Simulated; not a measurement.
GdBr3: single-point calculation

The run: single-point calculation of GdBr3 (8 atoms in the cell). Method and program: DFT PBEsol, scalar-relativistic, plane waves, PAW, spin-polarised.

The structure was built on a prototype by a generator; it need not be a known phase. Figures and captions count atoms from 1; the log counts them from 0 in places.

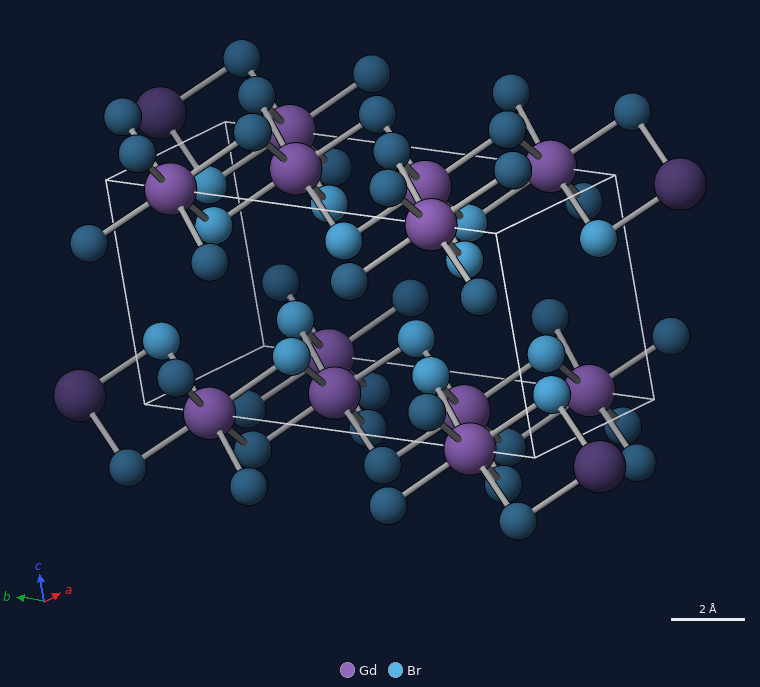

*The structure (ball-and-stick view of the cell 2 times as large as that of the calculation, set on its symmetry axes, seen at an oblique angle; neighbours outside the cell are drawn fainter). An atom can appear more than once, as a periodic image.*

Near neighbours in the periodic cell (some may lie outside the picture): Gd has 6 Br at 2.73 to 2.74 Å; Br has 2 Gd at 2.73 to 2.74 Å.

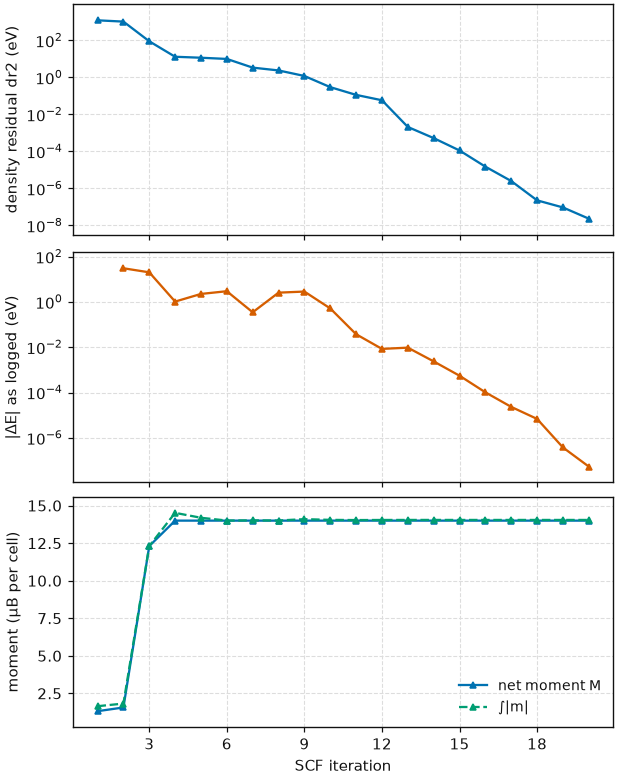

*Convergence of the self-consistent field: density residual dr2, size of the energy change and magnetic moment against the SCF iteration.*

The residual falls at every step. The net moment goes from 1.3 to 14.0 μB per cell.

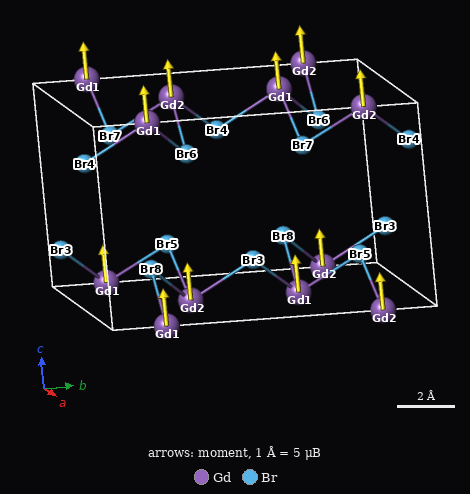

*Magnetic moments of the sites as yellow arrows (ball-and-stick view of the cell 2 times as large as that of the calculation, set on its symmetry axes, seen slightly off an axis; atoms are numbered from 1 in the order of the input); small moments hardly show. The run is collinear, so the axis drawn is arbitrary.*

Site moments: Gd1, Gd2 (6.88 μB). They are counted near the atoms and needn't add up to the moment of the cell.

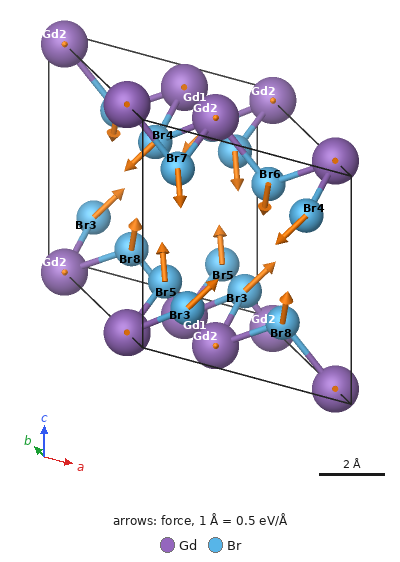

*Forces on the atoms as orange arrows (ball-and-stick view of the cell 2 times as large as that of the calculation, set on its symmetry axes, seen slightly off an axis; atoms are numbered from 1 in the order of the input).*

The largest act on Br3, Br4 (0.66 eV/Å); Br5, Br6, Br7, Br8 (0.63 eV/Å). The geometry is not a stationary point of this energy.

These pictures come from the run below.

Input file:
```yaml
crystal:
  lattice:
    - [3.49701479, -6.05147943, 0.0]
    - [3.49701479, 6.05147943, 0.0]
    - [-2.27693989, 0.0, 6.9050375]
  atoms:
    - { symbol: Gd, position: [0.8338, 0.1662, 0.0], spin: 7.0 }
    - { symbol: Gd, position: [0.1662, 0.8338, 0.0], spin: 7.0 }
    - { symbol: Br, position: [0.2147, 0.2147, 0.2263] }
    - { symbol: Br, position: [0.7853, 0.7853, 0.7737] }
    - { symbol: Br, position: [0.93049, 0.57311, 0.2248] }
    - { symbol: Br, position: [0.42689, 0.06951, 0.7752] }
    - { symbol: Br, position: [0.06951, 0.42689, 0.7752] }
    - { symbol: Br, position: [0.57311, 0.93049, 0.2248] }
basis:
  ecutwfc: 420
kpoints:
  mp_grid: { grid: [4, 4, 4] }
hamiltonian:
  xc: pbesol
scf:
  occupations: { method: gaussian, width: 0.1 }
  lower_state_search: "off"
output:
  forces: true
  stress: true
  eigenvalues: true
  populations: true
  hubbard: { sites: [{ species: Gd, l: f }] }
magnetization:
  spin_polarized: true
```

Launch command:
```bash
dft run input.yaml --threads 8 --pin off --max-ram 14336MiB --backend cpu --events-out ev --progress --plain --runs-dir out
```

Output:
```
Gd: projections on atomic orbitals take those of the free atom [Kr 4d10] 4f7 5s2 5p6 5d1 6s2, of charge +0.00 (hamiltonian.pseudopotentials.projection_atoms); the dataset's partial waves leave at most 2.5e-4 of an orbital's norm unspanned inside its sphere
Engine: dft, aarch64-unknown-linux-gnu
Pseudopotentials: kind: paw
Pseudopotential: Gd, paw, valence charge 18, recommended cutoff 420 eV (normal), Gd.paw
Pseudopotential: Br, paw, valence charge 7, recommended cutoff 420 eV (normal), Br.paw
Functional definition: PBEsol
  exchange = pbesol_x
  correlation = pbesol_c
Crystal: 8 atoms, lattice volume = 292.250 Å³
Basis set: ecut = 420 eV, 5737 PW (Γ), exchange–correlation on 96×96×100 points (8 copies of the dense FFT grid, shifted against one another)
Bands: 56, of which v1, the nominal top of the filled ones, is band 39 counted from 1 (38 counted from 0)
Symmetry: 4 space group operations
Space group: C2/m (ITA 12), of the structure as read, at distance tolerance 6.6e-5 Å
Magnetic group: BNS 12.58 (UNI 65), of the structure as read, at distance tolerance 6.6e-5 Å
k-points: 24 of 64
Non-local potential: Gd, projectors of the file, l = 0: 3, l = 1: 2, l = 2: 2, l = 3: 3
Non-local potential: Br, projectors of the file, l = 0: 2, l = 1: 2, l = 2: 2
PAW form: soft (Blöchl's): semilocal exchange-correlation on the pseudo side does not see the compensation charge
PAW frozen core: Gd, regenerated for the run's functional, and the local potential with it (the file was generated under x = pbe(κ = 0.804, μ = 0.2195149727645171), c = pbe(β = 0.06672455060314922))
PAW frozen core: Br, regenerated for the run's functional, and the local potential with it (the file was generated under x = pbe(κ = 0.804, μ = 0.2195149727645171), c = pbe(β = 0.06672455060314922))
PAW one-centre angular grid: Gd, 590 points (default); XC on 64 Gauss nodes
PAW one-centre angular grid: Br, 110 points (default); XC on 64 Gauss nodes
Initial density: superposition of atomic densities (chi_scale 0.1, normalization cell, long waves kept (reshape's long-wave potential 0.09 eV rms))
Starting moments: Σ|m| = 14 μB on 2 of 8 sites
Initial wavefunctions: pseudopotential atomic-orbital guess
Functional: x = pbesol(κ = 0.804, μ = 0.12345679012345678), c = pbesol(β = 0.046)
SCF iter   1: F=—  HF=-34941.754115 eV  |F-HF|=—  |Δ(HF+E_count)|=         —  Δρ=4.00e-1 (↑1.40e-1 ↓4.00e-1)  dr2=1.22e3  dr2_m=5.28e1  M=1.315 μB ∫|m|=1.647 μB  β_m=0.02  ethr=3.10e-3  ⟨swp⟩=9.2  Hψ=12314  notcnv=0
Mixer restart at iter 1: flushing history
preconditioner: auto → Kerker (q_TF=auto, 2.189 Å⁻¹)  [metal: Δε(μ)=0.008 eV  Ē_g=8.049 eV  σ=0.100 eV  W_gap=0.05  n_scr=58 (ndim 8)  ℏωp=17.1 eV  f_vac=0.128  D(μ)=9.20/eV (n_scr^D=72)]
spin=Collinear: Kerker preconditioning applied to the charge; magnetization (m = ρ↑ − ρ↓) channel mixes plain (no charge-response kernel on spin).
SCF iter   2: F=—  HF=-34911.334558 eV  |F-HF|=—  |Δ(HF+E_count)|=    3.04e1  Δρ=3.64e-1 (↑1.29e-1 ↓3.64e-1)  dr2=1.04e3  dr2_m=4.38e1  M=1.562 μB ∫|m|=1.822 μB  β_m=0.03  ethr=3.10e-3  ⟨swp⟩=2.4  Hψ=5374  notcnv=0  defer=414
Mixer restart at iter 2: flushing history
SCF iter   3: F=—  HF=-34891.274301 eV  |F-HF|=—  |Δ(HF+E_count)|=    2.01e1  Δρ=1.13e-1 (↑1.13e-1 ↓6.64e-2)  dr2=8.99e1  dr2_m=1.58e1  M=12.308 μB ∫|m|=12.310 μB  β_m=0.16  ethr=3.10e-3  ⟨swp⟩=4.3  Hψ=5985  notcnv=0  defer=493
Mixer restart at iter 3: flushing history
SCF iter   4: F=—  HF=-34890.247515 eV  |F-HF|=—  |Δ(HF+E_count)|=    1.03e0  Δρ=1.35e-1 (↑9.10e-2 ↓1.35e-1)  dr2=1.31e1  dr2_m=3.34e1  M=14.000 μB ∫|m|=14.518 μB  β_m=0.32  ethr=3.10e-3  ⟨swp⟩=4.1  Hψ=6424  notcnv=0  defer=192
Mixer restart at iter 4: flushing history
SCF iter   5: F=—  HF=-34888.007902 eV  |F-HF|=—  |Δ(HF+E_count)|=    2.24e0  Δρ=9.41e-2 (↑6.35e-2 ↓9.41e-2)  dr2=1.16e1  dr2_m=1.61e1  M=14.000 μB ∫|m|=14.190 μB  β_m=0.62  ethr=3.10e-3  ⟨swp⟩=2.0  Hψ=5304  notcnv=0  defer=192
Mixer restart at iter 5: flushing history
SCF iter   6: F=—  HF=-34885.054593 eV  |F-HF|=—  |Δ(HF+E_count)|=    2.95e0  Δρ=4.00e-2 (↑2.75e-2 ↓4.00e-2)  dr2=1.00e1  dr2_m=2.57e0  M=14.000 μB ∫|m|=14.005 μB  β_m=1.00  ethr=3.10e-3  ⟨swp⟩=2.2  Hψ=5046  notcnv=0  defer=192
SCF iter   7: F=—  HF=-34884.707576 eV  |F-HF|=—  |Δ(HF+E_count)|=   3.47e-1  Δρ=1.64e-2 (↑8.44e-3 ↓1.64e-2)  dr2=3.39e0  dr2_m=1.47e-1  M=14.000 μB ∫|m|=14.018 μB  β_m=0.30  ethr=3.10e-3  ⟨swp⟩=3.0  Hψ=5918  notcnv=0  defer=191
Mixer restart at iter 7: flushing history
spin-set hold released at iteration 7 (site moments contracting): the magnetisation degrees of freedom join the quasi-Newton model from the next iteration; the mixer history was flushed
SCF iter   8: F=—  HF=-34887.255611 eV  |F-HF|=—  |Δ(HF+E_count)|=    2.55e0  Δρ=1.04e-2 (↑6.69e-3 ↓1.04e-2)  dr2=2.39e0  dr2_m=7.41e-2  M=14.000 μB ∫|m|=14.008 μB  β_m=0.65  ethr=3.10e-3  ⟨swp⟩=2.0  Hψ=4076  notcnv=0  defer=210
SCF iter   9: F=—  HF=-34890.101539 eV  |F-HF|=—  |Δ(HF+E_count)|=    2.85e0  Δρ=1.09e-2 (↑9.32e-3 ↓1.09e-2)  dr2=1.20e0  dr2_m=7.33e-3  M=14.000 μB ∫|m|=14.099 μB  β_m=0.52  ethr=3.06e-3  ⟨swp⟩=3.9  Hψ=6109  notcnv=0  defer=228
SCF iter  10: F=—  HF=-34889.587248 eV  |F-HF|=—  |Δ(HF+E_count)|=   5.14e-1  Δρ=4.26e-3 (↑2.02e-3 ↓4.26e-3)  dr2=2.99e-1  dr2_m=7.05e-3  M=14.000 μB ∫|m|=14.051 μB  β_m=0.76  ethr=1.54e-3  ⟨swp⟩=3.3  Hψ=5851  notcnv=0  defer=321
SCF iter  11: F=—  HF=-34889.549956 eV  |F-HF|=—  |Δ(HF+E_count)|=   3.73e-2  Δρ=3.70e-3 (↑9.59e-4 ↓3.70e-3)  dr2=1.14e-1  dr2_m=8.73e-3  M=14.000 μB ∫|m|=14.037 μB  β_m=0.74  ethr=3.83e-4  ⟨swp⟩=2.2  Hψ=4545  notcnv=0  defer=321
SCF iter  12: F=—  HF=-34889.558367 eV  |F-HF|=—  |Δ(HF+E_count)|=   8.41e-3  Δρ=1.18e-3 (↑7.48e-4 ↓1.18e-3)  dr2=5.84e-2  dr2_m=4.53e-4  M=14.000 μB ∫|m|=14.044 μB  β_m=0.87  ethr=1.47e-4  ⟨swp⟩=2.0  Hψ=3071  notcnv=0  defer=321
SCF iter  13: F=—  HF=-34889.567912 eV  |F-HF|=—  |Δ(HF+E_count)|=   9.54e-3  Δρ=2.87e-4 (↑2.55e-4 ↓2.87e-4)  dr2=2.11e-3  dr2_m=1.08e-5  M=14.000 μB ∫|m|=14.046 μB  β_m=0.93  ethr=7.49e-5  ⟨swp⟩=2.0  Hψ=3459  notcnv=0  defer=321
SCF iter  14: F=—  HF=-34889.570274 eV  |F-HF|=—  |Δ(HF+E_count)|=   2.36e-3  Δρ=1.79e-4 (↑1.01e-4 ↓1.79e-4)  dr2=5.27e-4  dr2_m=1.04e-5  M=14.000 μB ∫|m|=14.047 μB  β_m=0.97  ethr=2.70e-6  ⟨swp⟩=2.0  Hψ=4235  notcnv=0  defer=321
SCF iter  15: F=—  HF=-34889.570825 eV  |F-HF|=—  |Δ(HF+E_count)|=   5.51e-4  Δρ=7.78e-5 (↑4.52e-5 ↓7.78e-5)  dr2=1.13e-4  dr2_m=2.22e-6  M=14.000 μB ∫|m|=14.046 μB  β_m=0.98  ethr=6.76e-7  ⟨swp⟩=2.0  Hψ=4498  notcnv=0  defer=321
SCF iter  16: F=—  HF=-34889.570927 eV  |F-HF|=—  |Δ(HF+E_count)|=   1.02e-4  Δρ=1.97e-5 (↑1.97e-5 ↓1.86e-5)  dr2=1.51e-5  dr2_m=5.24e-8  M=14.000 μB ∫|m|=14.046 μB  β_m=0.99  ethr=1.45e-7  ⟨swp⟩=2.0  Hψ=3539  notcnv=0  defer=321
SCF iter  17: F=—  HF=-34889.570950 eV  |F-HF|=—  |Δ(HF+E_count)|=   2.32e-5  Δρ=1.22e-5 (↑8.10e-6 ↓1.22e-5)  dr2=2.52e-6  dr2_m=5.96e-8  M=14.000 μB ∫|m|=14.046 μB  β_m=1.00  ethr=1.94e-8  ⟨swp⟩=2.0  Hψ=3716  notcnv=0  defer=321
SCF iter  18: F=—  HF=-34889.570957 eV  |F-HF|=—  |Δ(HF+E_count)|=   6.83e-6  Δρ=3.56e-6 (↑3.56e-6 ↓2.62e-6)  dr2=2.28e-7  dr2_m=2.34e-9  M=14.000 μB ∫|m|=14.046 μB  β_m=0.89  ethr=3.23e-9  ⟨swp⟩=2.0  Hψ=3691  notcnv=0  defer=321
SCF iter  19: F=—  HF=-34889.570957 eV  |F-HF|=—  |Δ(HF+E_count)|=   3.76e-7  Δρ=2.13e-6 (↑2.13e-6 ↓2.09e-6)  dr2=9.44e-8  dr2_m=7.05e-10  M=14.000 μB ∫|m|=14.046 μB  β_m=0.80  ethr=1.28e-10  ⟨swp⟩=16.1  Hψ=15981  notcnv=0
SCF iter  20: F=-34889.570958 eV  HF=-34889.570958 eV  |F-HF|=2.07e-8  |Δ(HF+E_count)|=   5.38e-8  Δρ=7.35e-7 (↑7.34e-7 ↓7.35e-7)  dr2=2.34e-8  dr2_m=2.15e-11  M=14.000 μB ∫|m|=14.046 μB  ethr=1.21e-10  ⟨swp⟩=4.2  Hψ=8548  notcnv=0
SCF 1 converged in 20 iterations: F = -34889.570958 eV  dr2 = 2.34e-8
  greatest PAW one-centre occupation: 0.999 electrons in one spin orbital (limit 2), on the Gd atom at site 1 (counted from 0), in its partial waves of l = 0
SCF converged after 20 iterations
Magnetization: 14.0000 μB (46.0000 up, 32.0000 down)
Absolute magnetization: 14.0460 μB (∫|ρ↑−ρ↓|, with the PAW one-centre terms)
Spin contamination: 0.0183 ħ² per cell (⟨S²⟩ above its minimum at these occupations)
Per-site moments (μB) at R_I (Å): [(6.879267263319243, 1.1267223818923189), (6.879267263319244, 1.1267223818923189), (0.001857293638420365, 1.126722381892319), (0.0018572936384200634, 1.1267223818923189), (0.002073773100650308, 1.1285345451940363), (0.0020737731006504694, 1.1285345451940363), (0.002073773100650302, 1.1285345451940363), (0.002073773100650459, 1.1285345451940363)]
Free energy (F): -34889.570958 eV
Harris-Foulkes:  -34889.570958 eV  (|F-HF|=2.07e-8)
Internal energy: -34889.570958 eV  (E = F + TS)
E sigma→0 (E₀):  -34889.570958 eV
Fermi energy:    3.397989 eV
--- Per-component energies (eV) ---
  E_band       = -474.423956
  E_kinetic    = 1614.557854
  E_local      = -8979.177556  (includes V_loc(G=0)·N_el)
  E_nonlocal   = 1011.045630
  E_hartree    = 3647.584028
  E_xc         = -2036.164350
  E_vxc        = -1132.233822  (∫ρ·V_xc dr)
  E_paw        = -25912.593700  (= ΣΔE_a)
  E_vpaw       = -283.781346  (= ΣTr[D̂ρ^β])
  E_aug_tail   = -0.000001  (compensation charges beyond the density's cutoff)
  E_ewald      = -4236.698825
  E_core_change = 1.875964  (= ΣΔE_core)
  E_smearing   = -0.000000  (= −TS)
  E_closure    = 0.000000  (closes the sum)
  Σ components = -34889.570958   (vs F -34889.570958, Δ=0.00e0)
--- Forces (eV/Å), atoms counted from 1 ---
  atom   1  Gd     0.00000000     0.06037017    -0.00000000
  atom   2  Gd    -0.00000000    -0.06037017     0.00000000
  atom   3  Br     0.33374367    -0.00000000     0.57442543
  atom   4  Br    -0.33374367     0.00000000    -0.57442543
  atom   5  Br    -0.16266623     0.27391317     0.54782184
  atom   6  Br     0.16266623     0.27391317    -0.54782184
  atom   7  Br     0.16266623    -0.27391317    -0.54782184
  atom   8  Br    -0.16266623    -0.27391317     0.54782184
  max |Σ_I F_I| component: 1.11e-16 eV/Å
--- Stress (GPa, compression-positive) ---
        3.056864       0.000000       0.020252
        0.000000       3.147389       0.000000
        0.020252       0.000000       2.728176
  P = ⅓ Tr σ = 2.9775 GPa (29.775 kbar)
--- Band table (eV; the first three rows and the last of 48) ---
  k-point 0 ↑: bands = ["-40.9723", "-40.9630", "-18.6172", "-18.6112", "-18.5726", "-18.4697", "-18.4464", "-18.4454", "-11.3201", "-10.8739", "-10.8602", "-10.7035", "-10.6954", "-10.6882", "-0.7216", "-0.5961", "-0.5656", "-0.5623", "-0.5406", "-0.5073", "-0.5029", "-0.4906", "-0.4689", "-0.4675", "-0.4546", "-0.4543", "-0.4416", "-0.4187", "-0.3955", "-0.3576", "0.0727", "0.1451", "0.2459", "0.2944", "0.3187", "0.3381", "0.8315", "0.8701", "0.9054", "0.9206", "1.5319", "1.7469", "1.7987", "2.0521", "2.1319", "2.1349", "6.6019", "6.6699", "6.7150", "6.7910", "7.0362", "7.0620", "7.4114", "9.0232", "9.1000", "9.1139"]
  k-point 1 ↑: bands = ["-40.9723", "-40.9630", "-18.6172", "-18.6112", "-18.5727", "-18.4697", "-18.4464", "-18.4454", "-11.2990", "-10.8733", "-10.8609", "-10.7149", "-10.7026", "-10.6946", "-0.6595", "-0.5971", "-0.5646", "-0.5639", "-0.5556", "-0.5044", "-0.5041", "-0.4910", "-0.4690", "-0.4680", "-0.4545", "-0.4533", "-0.4419", "-0.4187", "-0.3575", "-0.2944", "0.0945", "0.1077", "0.2904", "0.2970", "0.3225", "0.3392", "0.7225", "0.7975", "1.0039", "1.0040", "1.4815", "1.7491", "1.7823", "1.7942", "2.1159", "2.1179", "6.5861", "6.6836", "6.6841", "6.8116", "7.0392", "7.0539", "7.9441", "9.0365", "9.0552", "9.2702"]
  k-point 2 ↑: bands = ["-40.9723", "-40.9630", "-18.6172", "-18.6112", "-18.5729", "-18.4697", "-18.4464", "-18.4454", "-11.2760", "-10.8728", "-10.8616", "-10.7411", "-10.7040", "-10.6938", "-0.5982", "-0.5960", "-0.5838", "-0.5655", "-0.5616", "-0.5078", "-0.5007", "-0.4910", "-0.4706", "-0.4662", "-0.4546", "-0.4541", "-0.4419", "-0.4186", "-0.3574", "-0.1393", "0.0606", "0.1607", "0.2596", "0.3069", "0.3161", "0.3327", "0.8247", "0.8781", "0.9049", "0.9159", "1.3852", "1.5483", "1.7842", "1.8001", "2.0992", "2.1011", "6.5551", "6.6767", "6.7097", "6.7860", "7.0100", "7.0950", "8.8764", "9.0498", "9.1033", "9.1299"]
  k-point 23 ↓: bands = ["-37.9485", "-37.9445", "-16.5807", "-16.5030", "-16.4437", "-16.3739", "-16.3495", "-16.2521", "-10.9898", "-10.9664", "-10.8642", "-10.6951", "-10.6552", "-10.4958", "-0.4824", "-0.1749", "-0.0828", "0.1702", "0.2899", "0.3583", "0.4909", "0.5282", "0.8606", "0.9889", "1.0516", "1.1587", "1.2740", "1.5009", "1.5017", "1.6386", "1.8030", "1.8179", "4.6892", "4.6923", "4.6959", "4.7083", "4.7168", "4.7236", "4.7338", "4.7837", "4.8076", "4.8172", "4.8292", "4.8776", "4.8809", "4.9173", "6.6975", "6.8548", "7.0712", "7.5667", "8.0446", "8.4617", "8.8314", "9.2808", "9.6167", "9.6425"]
--- Löwdin populations: 8 sites ---
  site symbol       q [e]    m [muB]
     0     Gd     17.5821     6.9631
     1     Gd     17.5821     6.9631
     2     Br      7.1036     0.0107
     3     Br      7.1036     0.0107
     4     Br      7.1093     0.0109
     5     Br      7.1093     0.0109
     6     Br      7.1093     0.0109
     7     Br      7.1093     0.0109
  spilling = 0.002452 (of n_electrons = 78.000000)
--- Occupation matrices: 2 shells (Löwdin-built; ε = 2.00e-2, provisional) ---
  Gd0 f_4F: site group C2 (2)
  Gd0 f_4F up     Tr n = 6.9967  λ = 0.999 0.999 0.999 1.000 1.000 1.000 1.000  [7× z3 0.14 (T1u 0.43) B(0.57)]
  Gd0 f_4F dn     Tr n = 0.1489  λ = 0.001 0.012 0.012 0.013 0.035 0.036 0.041  [4× y(3x2-y2) 0.25 (T2u 0.75) A(0.50) | 3× z(x2-y2) 0.29 (T1u 1.00) B(0.67)]
  Gd1 f_4F: site group C2 (2)
  Gd1 f_4F up     Tr n = 6.9967  λ = 0.999 0.999 0.999 1.000 1.000 1.000 1.000  [7× z3 0.14 (T1u 0.43) B(0.57)]
  Gd1 f_4F dn     Tr n = 0.1489  λ = 0.001 0.012 0.012 0.013 0.035 0.036 0.041  [4× y(3x2-y2) 0.25 (T2u 0.75) A(0.50) | 3× z(x2-y2) 0.29 (T1u 1.00) B(0.67)]
  Tr n, λ and their labels are of the run-group-symmetrised matrices; stabiliser: 4 of 8 elements of G0×{1,Θ} (closed), max defect 4.1e-15 at τ = 4.2e-3
```

Key numbers:

| quantity | value |
| --- | --- |
| outcome | converged |
| space group (tolerance 0.01 Å) | C2/m (12) |
| electrons treated | 78 |
| free energy | −34889.5710 eV |
| Fermi energy | 3.398 eV |
| gap on the k-point mesh | 2.53 eV |
| net moment of the cell | 14.00 μB |
| integrated absolute moment | 14.05 μB |
| pressure | 2.98 GPa |
| largest force (length of the vector) | 0.664 eV/Å |
| hardware | 8 threads of Arm Neoverse V1, 24 GiB of memory available, shared host |
| wall time | 15 s (CPU time 1.9 min) |
| peak memory | 1.3 GiB |

Notes:

The electronic state found may not be the lowest one.
